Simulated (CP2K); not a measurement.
**CH5BFN (SMILES BNCF) at AM1**

What is the energy difference between two shapes of CH5BFN at AM1? 

Program for the calculation: CP2K 2026.2.

2 further runs of the same task are left out: 2 set aside as unsound or not needed.

## 1. Starting point

The species is CH5BFN (9 atoms), meant as a singlet with charge 0. SMILES: `BNCF`. The coordinates come from a GFN2-xTB relaxation. This is one conformer, not always the lowest.

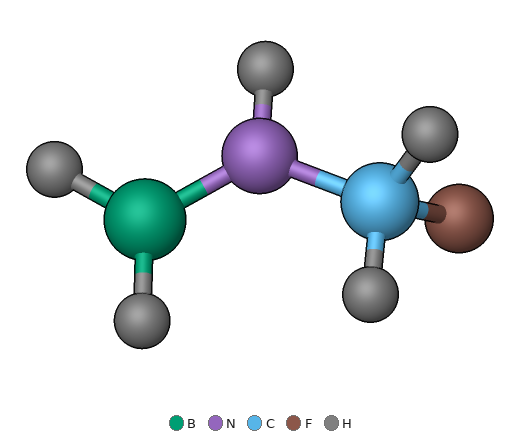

The structure, seen from a chosen angle (boron teal, nitrogen purple, carbon blue, fluorine brown, hydrogen grey).

## 2. Energy and forces at AM1

molecule.xyz reads:

```xyz
9

B     -0.538890     1.132700    -0.686010
N      0.274010     0.405150     0.166350
C      0.180920    -0.978880     0.461900
F      1.274820    -1.660600    -0.045010
H     -1.442940     0.595680    -1.198140
H     -0.306870     2.266710    -0.844150
H      1.072530     0.836550     0.611220
H     -0.704800    -1.415350    -0.009900
H      0.191210    -1.181960     1.543750
```

molecule.inp reads:

```
&GLOBAL
    PROJECT molecule
    RUN_TYPE ENERGY_FORCE
    PRINT_LEVEL MEDIUM
&END GLOBAL

&FORCE_EVAL
    METHOD QUICKSTEP
    &DFT
        CHARGE 0
        MULTIPLICITY 1
        &QS
            METHOD AM1
            EPS_DEFAULT 1.0E-10
            &SE
                &COULOMB
                    CUTOFF [angstrom] 50
                    RC_RANGE [angstrom] 0
                &END COULOMB
                &EXCHANGE
                    CUTOFF [angstrom] 50
                    RC_RANGE [angstrom] 0
                &END EXCHANGE
            &END SE
        &END QS
        &POISSON
            PERIODIC NONE
            POISSON_SOLVER ANALYTIC
        &END POISSON
        &SCF
            SCF_GUESS ATOMIC
            EPS_SCF 1.0E-07
            MAX_SCF 80
            ADDED_MOS 4
            &DIAGONALIZATION
                ALGORITHM STANDARD
            &END DIAGONALIZATION
            &MIXING
                METHOD DIRECT_P_MIXING
                ALPHA 0.4
            &END MIXING
        &END SCF
        &PRINT
            &MOMENTS
                PERIODIC F
                REFERENCE COM
                MAX_MOMENT 1
            &END MOMENTS
            &MO ON
                ENERGIES T
                OCCUPATION_NUMBERS T
                NDIGITS 6
                &EACH
                    QS_SCF 0
                &END EACH
                ADD_LAST NUMERIC
            &END MO
            &HIRSHFELD OFF
            &END HIRSHFELD
        &END PRINT
    &END DFT
    &SUBSYS
        &CELL
            ABC [angstrom] 18.7 19.9 18.7
            PERIODIC NONE
        &END CELL
        &TOPOLOGY
            COORD_FILE_NAME molecule.xyz
            COORD_FILE_FORMAT XYZ
            &CENTER_COORDINATES
            &END CENTER_COORDINATES
        &END TOPOLOGY
    &END SUBSYS
    &PRINT
        &FORCES ON
        &END FORCES
    &END PRINT
&END FORCE_EVAL
```

Run with:

```console
OMP_NUM_THREADS=1 cp2k.psmp -i molecule.inp > molecule.out 2>&1
```

Standard output:

```text
CP2K| version string:                                       CP2K version 2026.2
[...]
 GLOBAL| Method name                                                        CP2K
[...]
 GLOBAL| Run type                                                   ENERGY_FORCE
[...]
                             - Atoms:                                          9
[...]
                             - Spherical basis functions:                     21
[...]
 Number of electrons:                                                         24
[...]
     1 P_Mix/Diag. 0.40E+00    0.0     0.75657388       -29.0689495012 -2.91E+01
[...]
    17 DIIS/Diag.  0.11E-06    0.0     0.00000006       -35.2566829505 -1.63E-13
  *** SCF run converged in    17 steps ***
  Core-core repulsion energy [eV]:                           1523.74408615330003
  Core Hamiltonian energy [eV]:                             -1549.48256237543114
  Two-electron integral energy [eV]:                        -1867.28931410831979
  Electronic energy [eV]:                                   -2483.12721942959070
  Total energy [eV]:                                         -959.38313327629089
  Atomic reference energy [eV]:                               956.52459282075336
  Heat of formation [kcal/mol]:                               -65.91951412713257
[...]
 SE_DIPOLE| Moment [Debye]          0.42712442      -0.16830727      -1.34281553
 SE_DIPOLE| Derivative [a.u.]       0.00000000       0.00000000       0.00000000
 ENERGY| Total FORCE_EVAL ( QS ) energy [hartree]            -35.256682950549020
 FORCES| Atomic forces [hartree/bohr]
 FORCES|   Atom     x               y               z               |f|
 FORCES|      1  2.74376811E-02 -2.64857798E-02  2.89001576E-02   4.78491587E-02
 FORCES|      2 -2.09710104E-03  4.45290296E-02 -5.07954997E-03   4.48668490E-02
 FORCES|      3  1.17354603E-02 -9.66731663E-03 -9.51641655E-03   1.79371186E-02
 FORCES|      4  1.60597087E-02 -1.21992111E-02 -7.20905116E-03   2.14174091E-02
 FORCES|      5 -1.50193081E-02 -8.94318845E-03 -8.99403741E-03   1.96584065E-02
 FORCES|      6  4.60807264E-03  1.95102257E-02 -1.95104363E-03   2.01417430E-02
 FORCES|      7 -1.42096052E-02 -5.62689233E-04 -1.08701342E-02   1.78994223E-02
 FORCES|      8 -2.40096879E-02 -7.46153120E-03 -8.23029241E-03   2.64551937E-02
 FORCES|      9 -4.50522056E-03  1.28046103E-03  2.29503677E-02   2.34234065E-02
 FORCES| Sum    -9.99200722E-16 -4.57966998E-16 -4.85722573E-16
 FORCES| Total atomic force                                       1.20169142E-15
[...]
```

Run time: 0.99 s. Hardware: 1 thread of Intel Xeon 6975P-C (Granite Rapids), shared host; peak memory 0.18 GiB.

## 3. The distorted shape

molecule.xyz reads:

```xyz
9

B     -0.563170     1.158663    -0.616435
N      0.284371     0.389135     0.234830
C      0.188375    -0.923023     0.457214
F      1.207671    -1.659885    -0.047098
H     -1.394809     0.565805    -1.236804
H     -0.254065     2.320924    -0.741778
H      1.122522     0.812785     0.662436
H     -0.771838    -1.384656    -0.071171
H      0.173942    -1.123767     1.477620
```

calc.inp reads:

```
&GLOBAL
 PROJECT_NAME calc
 RUN_TYPE ENERGY_FORCE
 PRINT_LEVEL MEDIUM
&END GLOBAL

&FORCE_EVAL
 METHOD QS
 &DFT
  &QS
   METHOD AM1
   EPS_DEFAULT 1.0E-10
   &SE
    &COULOMB
     CUTOFF [angstrom] 50
     RC_RANGE [angstrom] 0
    &END COULOMB
    &EXCHANGE
     CUTOFF [angstrom] 50
     RC_RANGE [angstrom] 0
    &END EXCHANGE
   &END SE
  &END QS
  &POISSON
   PERIODIC NONE
   POISSON_SOLVER ANALYTIC
  &END POISSON
  &SCF
   SCF_GUESS ATOMIC
   EPS_SCF 1.0E-07
   MAX_SCF 80
   ADDED_MOS 4
   &DIAGONALIZATION
    ALGORITHM STANDARD
   &END DIAGONALIZATION
   &MIXING
    METHOD DIRECT_P_MIXING
    ALPHA 0.4
   &END MIXING
  &END SCF
  &PRINT
   &MOMENTS
    PERIODIC F
    REFERENCE COM
    MAX_MOMENT 1
   &END MOMENTS
   &MO ON
    ENERGIES T
    OCCUPATION_NUMBERS T
    NDIGITS 6
    &EACH
     QS_SCF 0
    &END EACH
    ADD_LAST NUMERIC
   &END MO
   &HIRSHFELD OFF
   &END HIRSHFELD
  &END PRINT
 &END DFT
 &SUBSYS
  &CELL
   ABC 18.6 20 18.7
   PERIODIC NONE
  &END CELL
  &TOPOLOGY
   COORD_FILE_NAME molecule.xyz
   COORD_FILE_FORMAT XYZ
   &CENTER_COORDINATES
   &END CENTER_COORDINATES
  &END TOPOLOGY
 &END SUBSYS
 &PRINT
  &FORCES ON
  &END FORCES
 &END PRINT
&END FORCE_EVAL
```

Run with:

```console
OMP_NUM_THREADS=1 cp2k.psmp -i calc.inp > calc.out 2>&1
```

Standard output:

```text
CP2K| version string:                                       CP2K version 2026.2
[...]
 GLOBAL| Method name                                                        CP2K
[...]
 GLOBAL| Run type                                                   ENERGY_FORCE
[...]
                             - Atoms:                                          9
[...]
                             - Spherical basis functions:                     21
[...]
 Number of electrons:                                                         24
[...]
     1 P_Mix/Diag. 0.40E+00    0.0     0.74541540       -29.0359868442 -2.90E+01
[...]
    17 DIIS/Diag.  0.93E-07    0.0     0.00000008       -35.2322779119 -1.35E-13
  *** SCF run converged in    17 steps ***
  Core-core repulsion energy [eV]:                           1538.72628245634269
  Core Hamiltonian energy [eV]:                             -1550.69854515827046
  Two-electron integral energy [eV]:                        -1893.49355139787963
  Electronic energy [eV]:                                   -2497.44532085720994
  Total energy [eV]:                                         -958.71903840086748
  Atomic reference energy [eV]:                               956.52459282075336
  Heat of formation [kcal/mol]:                               -50.60512127415652
[...]
 SE_DIPOLE| Moment [Debye]          0.53439415      -0.57962062      -1.03894992
 SE_DIPOLE| Derivative [a.u.]       0.00000000       0.00000000       0.00000000
 ENERGY| Total FORCE_EVAL ( QS ) energy [hartree]            -35.232277911873844
 FORCES| Atomic forces [hartree/bohr]
 FORCES|   Atom     x               y               z               |f|
 FORCES|      1  4.73318977E-02 -1.89888755E-02  2.19474107E-02   5.55209399E-02
 FORCES|      2  1.17868521E-03  1.60672818E-01 -3.80291902E-02   1.65116211E-01
 FORCES|      3 -6.26195625E-02 -9.92699505E-02 -3.57130276E-02   1.22683141E-01
 FORCES|      4  5.13977803E-02 -3.28872580E-02 -2.67722337E-02   6.66337457E-02
 FORCES|      5 -4.25263090E-03  3.62055025E-03  3.15005496E-03   6.41218371E-03
 FORCES|      6 -7.89113954E-03 -7.92321150E-03  2.61698452E-03   1.14845972E-02
 FORCES|      7 -2.68524587E-02 -1.74945328E-03 -1.52667323E-02   3.09384589E-02
 FORCES|      8  1.15088828E-02  1.27352568E-02  1.35517587E-02   2.18698722E-02
 FORCES|      9 -9.80145438E-03 -1.62098762E-02  7.45149749E-02   7.68850446E-02
 FORCES| Sum     1.38777878E-17  1.11022302E-16 -4.44089210E-16
 FORCES| Total atomic force                                       4.57966998E-16
[...]
```

Wall time 0.88 s (1 thread of Intel Xeon 6975P-C (Granite Rapids), shared host); peak memory 0.19 GiB.

## 4. What came out

At AM1:

```
                                                  quantity           value
                                 first shape: total energy    -35.25668 Eh
                                first shape: dipole moment          1.42 D
                                  first shape: HOMO energy       -11.11 eV
                                  first shape: LUMO energy         2.35 eV
                                first shape: HOMO–LUMO gap        13.46 eV
    first shape: heat of formation at this unrelaxed shape  -65.9 kcal/mol
                     first shape: largest force on an atom      2.461 eV/Å
                             distorted shape: total energy    -35.23228 Eh
                            distorted shape: dipole moment          1.30 D
                              distorted shape: HOMO energy       -10.78 eV
                              distorted shape: LUMO energy         2.01 eV
                            distorted shape: HOMO–LUMO gap        12.79 eV
distorted shape: heat of formation at this unrelaxed shape  -50.6 kcal/mol
                 distorted shape: largest force on an atom      8.491 eV/Å
                    energy change with the atoms displaced        0.664 eV
```

In words: With the atoms displaced the energy rises by 0.66 eV (64.1 kJ/mol). The first shape isn't relaxed at this level, so the change isn't measured from a minimum. The largest force (first shape) is 2.46 eV/Å: the shape isn't a stationary point for this species at this level.
